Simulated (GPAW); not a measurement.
# Electron transmission: Si chain with an S atom on top of one atom

The transmission of a Si chain with an S atom on top of one atom, at zero bias (PBE in GPAW, DZP basis). The grey steps count the channels that the perfect lead has open at each energy, the most that could pass. The atoms stand where they were built, without relaxation. Both spins are treated alike.

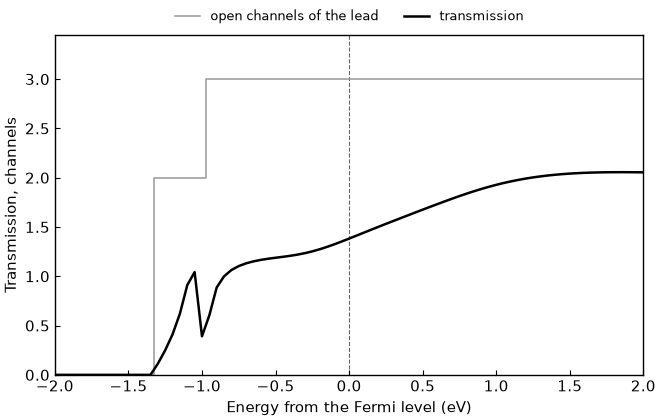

At the Fermi level the lead offers three channels for each spin, of which 1.38 get through. That makes a conductance of 1.38 G₀ (G₀ = 2e²/h). The leads are straight, evenly spaced chains, which a free chain of such atoms needn't be.

Values given without a source come from calculations.

Run time: 27 s on 1 thread of Arm Neoverse V2, shared host (GPAW, transmission, PBE, LCAO, Si11S, 12 atoms, k-mesh 1×1×3, basis dzp, transverse mesh 1×1).
